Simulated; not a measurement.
## Au: single-point calculation

- system: Au (Im-3m, 1 atom in the cell)
- method: DFT, PBEsol, plane waves, PAW

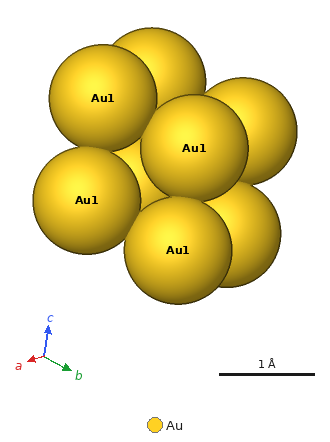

**Figure 1.** The input geometry (ball-and-stick view of the cell of the calculation, seen slightly off an axis; atoms are numbered from 1 in the order of the input). An atom can appear more than once, as a periodic image. Near neighbours in the periodic cell (some may lie outside the picture): Au has 8 Au at 1.09 Å.

**The input**
```yaml
crystal:
  lattice:
    - [-0.63216068, 0.63216068, 0.63216068]
    - [0.63216068, -0.63216068, 0.63216068]
    - [0.63216068, 0.63216068, -0.63216068]
  atoms:
    - { symbol: Au, position: [0.0, 0.0, 0.0] }
kpoints:
  mp_grid: { grid: [18, 18, 18] }
  band_path:
    path:
      - [0.0, 0.0, 0.0]
      - [0.5, -0.5, 0.5]
      - [0.0, 0.0, 0.5]
      - [0.0, 0.0, 0.0]
      - [0.25, 0.25, 0.25]
      - [0.5, -0.5, 0.5]
      - [0.25, 0.25, 0.25]
      - [0.0, 0.0, 0.5]
    npoints: 8
scf:
  occupations: { method: fermi_dirac, width: 0.1 }
  max_iter: 75
hamiltonian:
  xc: pbesol
  pseudopotentials: { kind: paw }
output:
  forces: true
  stress: true
  eigenvalues: true
  populations: true
```

Launched with:
```bash
dft run input.yaml --threads 1 --pin off --max-ram 2048MiB --backend cpu --events-out ev --progress --plain --runs-dir out
```

**Log**
```
Engine: dft, x86_64-unknown-linux-gnu
Pseudopotentials: kind: paw
Pseudopotential: Au, paw, valence charge 19, recommended cutoff 420 eV (normal), Au.paw
Functional definition: PBEsol
  exchange = pbesol_x
  correlation = pbesol_c
Error: SCF: the overlap matrix is not positive definite, so this SCF or pass stopped before solving anything: energies and bands computed with it would not be physical. With PAW pseudopotential files every eigenvalue of that matrix must be above 0; at 4 of 195 k-points the lowest is not, and the worst, at k-point 0 (counted from zero), is -1.4e-1 (as computed, with no allowance for rounding). The cause is the files, the structure or the cutoff, not the eigensolver. Where the projector spheres of two atoms overlap (a projector without an augmentation charge has none), move the closest atoms apart or use files with smaller projector spheres; norm-conserving files (hamiltonian.pseudopotentials.kind: nc; spin-orbit decks: nc_fr) cure it whatever the cause. No result of this SCF or pass is written
```

**Outcome**

```csv
quantity,value
outcome,refused by the program
space group (tolerance 0.01 Å),Im-3m (229)
hardware,"1 thread of Intel Xeon @ 2.50GHz (Skylake/Cascade Lake), 64 GiB of memory available, shared host"
```

A setting was made wrong on purpose: a lattice far too small (`crystal.lattice`). The atoms are squeezed together and the pressure is enormous. The program refused the input: “SCF: the overlap matrix is not positive definite, so this SCF or pass stopped before solving anything: energies and bands computed with it would not be physical. With PAW pseudopotential files every eigenvalue of that matrix must be above 0; at 4 of 195 k-points the lowest is not, and the worst, at k-point 0 (counted from zero), is -1.4e-1 (as computed, with no allowance for rounding) …”

Cost: the run behind this lasted 0.44 s of wall time on one thread of Intel Xeon Platinum 8259CL (Skylake/Cascade Lake). The machine was shared, so the time is rough. The program was a development build.
